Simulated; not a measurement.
**MoSe: density, localisation and related maps**

Input file:

```
crystal:
  lattice:
    - [0.0, 2.5748516654, 2.5748516654]
    - [5.1497033308, 2.5748516654, 2.5748516654]
    - [5.1497033308, 5.1497033308, 0.0]
  atoms:
    - { symbol: Mo, position: [1.0, 0.0, 0.0], spin: 2.0 }
    - { symbol: Se, position: [0.5, 0.5, 0.0] }
    - { symbol: Mo, position: [1.0, 0.0, 0.5], spin: -2.0 }
    - { symbol: Se, position: [0.5, 0.5, 0.5] }
basis:
  ecutwfc: 420
kpoints:
  mp_grid: { grid: [14, 14, 7] }
hamiltonian:
  xc: pbesol
  hubbard: { sites: [{ species: Mo, l: d, u_eff: 6.0 }] }
scf:
  occupations: { method: gaussian, width: 0.05 }
output:
  forces: true
  stress: true
  eigenvalues: true
  populations: true
  write_density: true
  write_potential: true
  elf: true
  volumetric_format: npy
magnetization:
  spin_polarized: true
```

Command:

```sh
dft run input.yaml --threads 1 --pin off --max-ram 2560MiB --backend cpu --events-out ev --progress --plain --runs-dir out
```

Below, planes, directions and counts refer to the cell of the magnetic structure (a = 3.64 Å, b = 3.64 Å, c = 5.15 Å, α = 90.00°, β = 90.00°, γ = 90.00°).

Space group Fm-3m (the run itself found P4/mmm); started from the rock salt prototype, which need not be the ambient phase; computed pressure about 37 GPa in this cell; Hubbard U of 6 eV on Mo d only; spin-polarised.

Method: DFT PBEsol+U, scalar-relativistic, plane waves, PAW.

The density is the valence pseudo-density of a PAW calculation; it isn't the true density close to the nuclei.

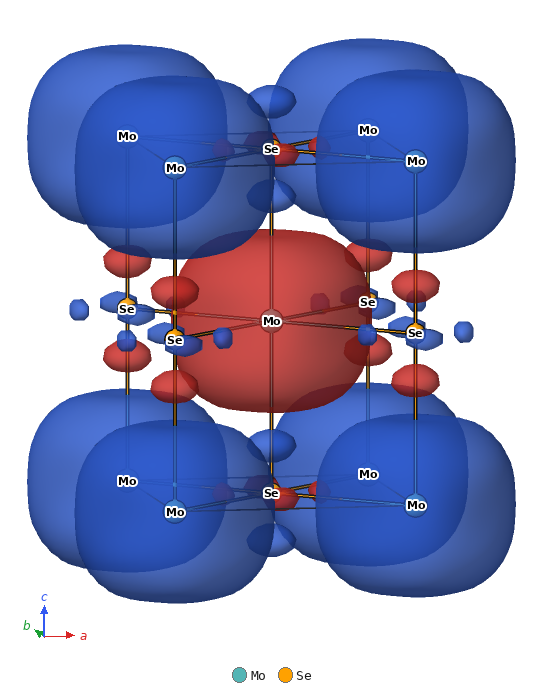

Figure 1. Isosurfaces of the magnetisation density (up minus down) at +0.05 (blue) and −0.05 e/Å³ (red), seen slightly off an axis. Sticks mark near contacts.

Which atoms carry the moments, and with what signs?

Answer. The largest spin moments sit on Mo: +2.8 μB and −2.8 μB in one cell of 4 atoms: antiferromagnetic in this solution, which needn't be the ground state, with some nearest magnetic neighbours parallel and some opposed. The cell of the calculation (4 atoms) carries 0.0 μB of net spin moment.

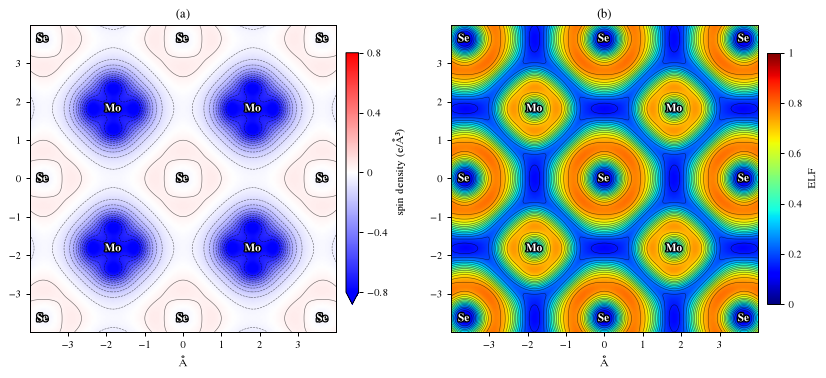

Figure 2. (a) magnetisation density (up minus down); (b) electron localisation function on the (001) plane of the cell of the magnetic structure.

What do the fields say about this system?

Answer. Atoms in the plane: Se and Mo. Mo–Se (2.57 Å): the ELF is about 0.40 at the midpoint. The features right at Mo lie inside the PAW spheres, where the map follows smoothed inner orbitals and isn't to be read closely.

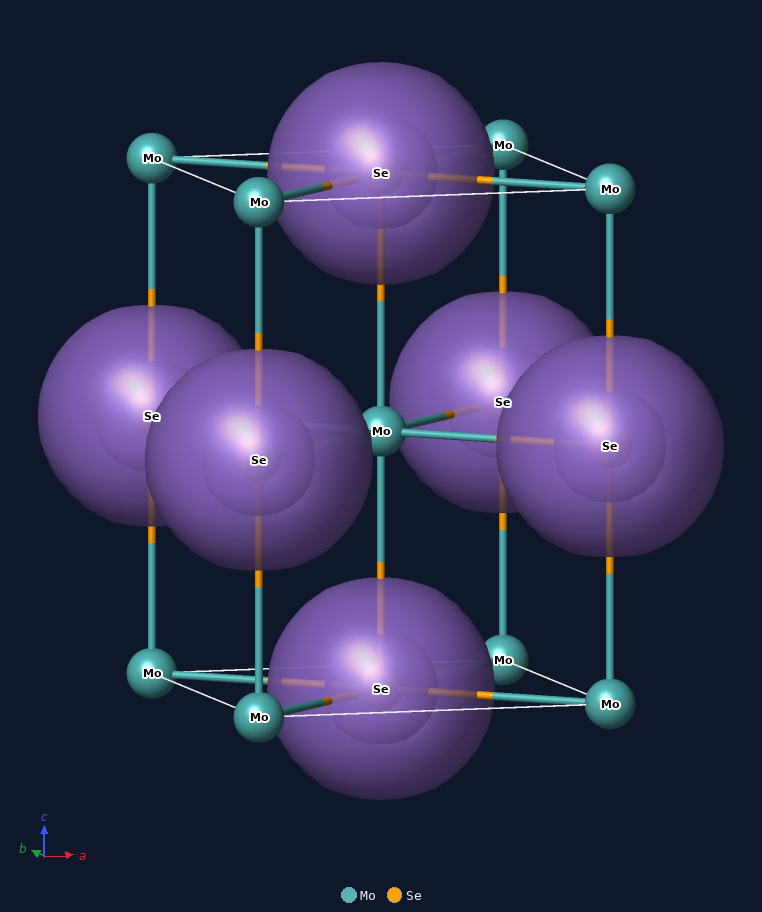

Figure 3. Isosurface of the ELF at 0.65 (purple), seen slightly off an axis. Core shells and regions of very low density are left out. Sticks mark near contacts.

Describe the localisation domains.

Answer. The surface consists of two regions wrapped around Se (the valence shell of each), counted in one cell of 4 atoms. Any copies at cell faces, edges or corners count once.

Does the calculation make it a metal, or give it a gap?

Answer. It has no gap at the Fermi level in this calculation; for some compounds with open d or f shells that is a failure of the functional, or of the magnetic order tried, and not a property.

Cost: the PBEsol+U single point behind this (4 atoms in its input) took 62 s of wall time on one thread of virtual AMD Turin (Zen 5), with a peak memory of 1 GiB. The host was shared, so the time is rough. The program was a development build.
